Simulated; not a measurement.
# Electron transmission: Zr chain with a Ti atom on top of one atom

The transmission of a Zr chain with a Ti atom on top of one atom, at zero bias (PBE). The grey steps count the channels that the perfect lead has open at each energy, the most that could pass. The atoms stand where they were built, without relaxation. Both spins are treated alike.

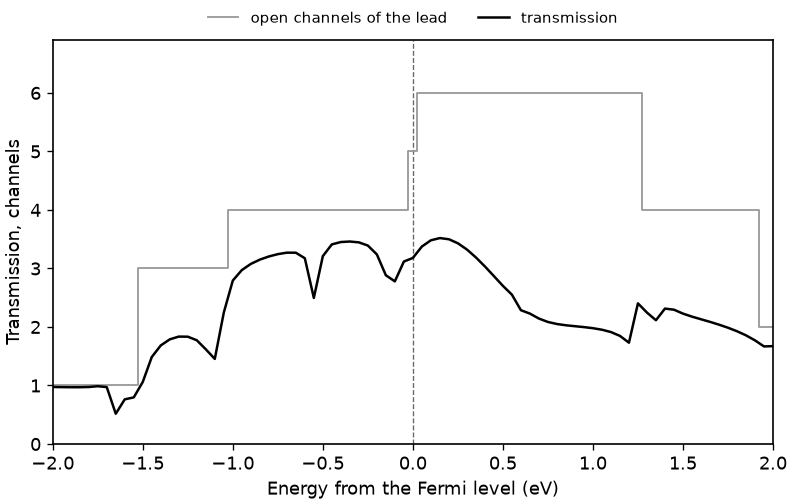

At the Fermi level the lead offers five channels for each spin, of which 3.18 get through. That makes a conductance of 3.18 G₀ (G₀ = 2e²/h). From −2.0 to −1.7 eV over 95 % of what the lead offers passes. The leads are straight, evenly spaced chains, which a free chain of such atoms needn't be.

Values given without a source come from calculations.

Measured cost: 29 min on 2 threads of Arm Neoverse V2, shared host (SCF and transmission, PBE, Zr13Ti, 14 atoms, k-mesh 1×1×3, cutoff 420 eV).
